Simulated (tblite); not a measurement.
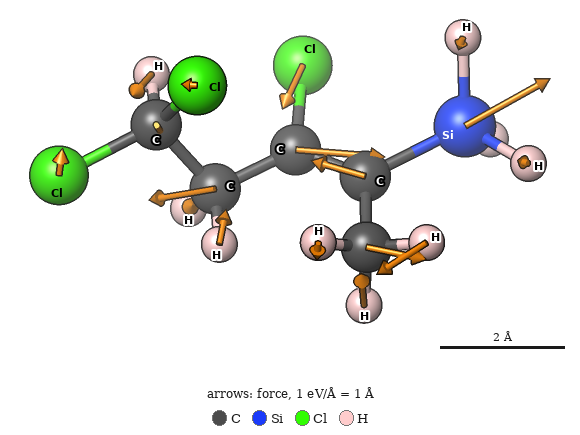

Starting geometry of C5H9Cl3Si with the computed forces as orange arrows. Style: ball-and-stick. Shown at a tilt.

Computed with GFN2-xTB geometry optimisation, gas phase in tblite 0.8.0. 

Is this structure relaxed? If not, where do the atoms go?

Answer. It isn't relaxed: the largest force vector, on the Si atom, is 1.60 eV/Å. The final displacements have little in common with the starting forces (cosine between the two patterns 0.29). The atom that moves furthest after the best rigid fit is a Cl atom (0.30 Å). By element the largest moves are Cl 0.30 Å, H 0.27 Å, C 0.11 Å, Si 0.09 Å. Some distances before and after: C–Si 1.844 → 1.897 Å, C–Cl 1.780 → 1.741 Å, C–H 1.124 → 1.092 Å, C–C 1.471 → 1.501 Å. Among the angles between lasting bonds that change: Cl–C–C 120.0° → 112.7°, C–C–C 122.3° → 128.6°, C–C–H 105.6° → 112.0°. The energy falls by 33.6 kJ/mol in 84 geometry steps. Cost: 1.7 s on 1 thread of Arm Neoverse N1, with other jobs on the host.
